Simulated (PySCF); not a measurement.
```xyz
18
charge 0, multiplicity 1
C     3.0748   -1.1365    0.9473
C     2.2582   -0.2503    0.4118
C     0.9478   -0.5899   -0.2281
O    -0.0210    0.3171    0.2571
C    -1.2980    0.1957   -0.1865
C    -1.7543   -0.6879   -1.0659
C    -2.1882    1.2346    0.4639
O    -1.5444    2.4589    0.7096
H     4.0133   -0.8467    1.3862
H     2.8415   -2.1888    0.9612
H     2.4922    0.8046    0.4162
H     0.6580   -1.6242    0.0021
H     1.0298   -0.4870   -1.3227
H    -2.7892   -0.6806   -1.3500
H    -1.1402   -1.4450   -1.5158
H    -2.5109    0.8703    1.4458
H    -3.0814    1.3816   -0.1604
H    -0.9968    2.6804   -0.0512
```

Geometry: an image of a reaction path computed with GFN2-xTB, not a minimum.

Work out the structure from the coordinates.

Formula C₆H₁₀O₂. SMILES: `C=CCOC(=C)CO`. It has no ring. Among its groups: alcohol, ether, alkene. Coordination: 4 C trigonal planar; 2 C tetrahedral; 2 O bent.

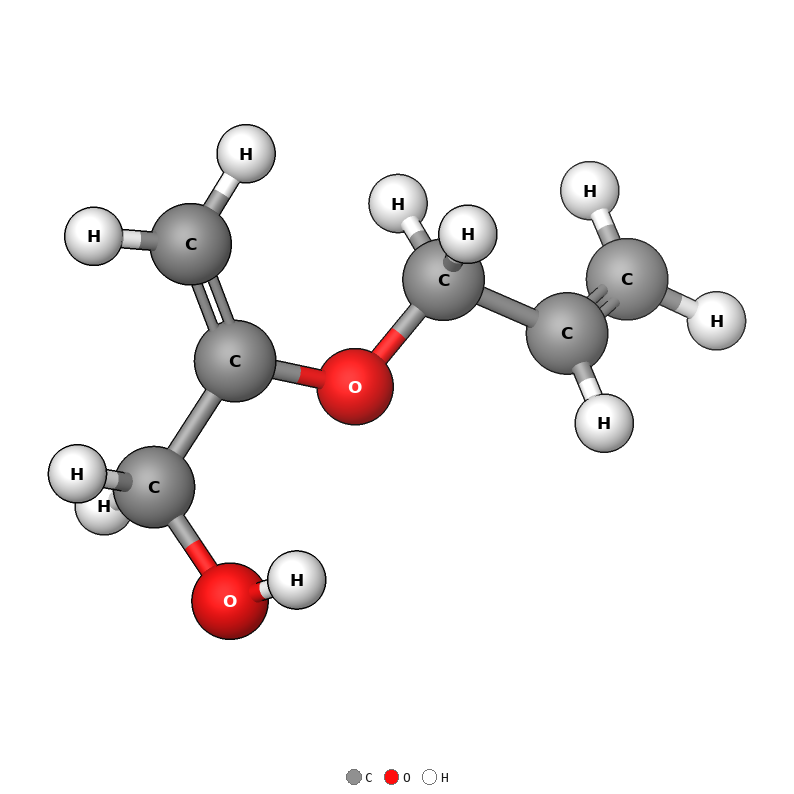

The PBE0/pcSseg-1 NMR shielding run behind this (18 atoms in its input) took 26 s of wall time on one thread of AMD EPYC 7R43, with a peak memory of 0.83 GiB. The host was shared with other jobs.
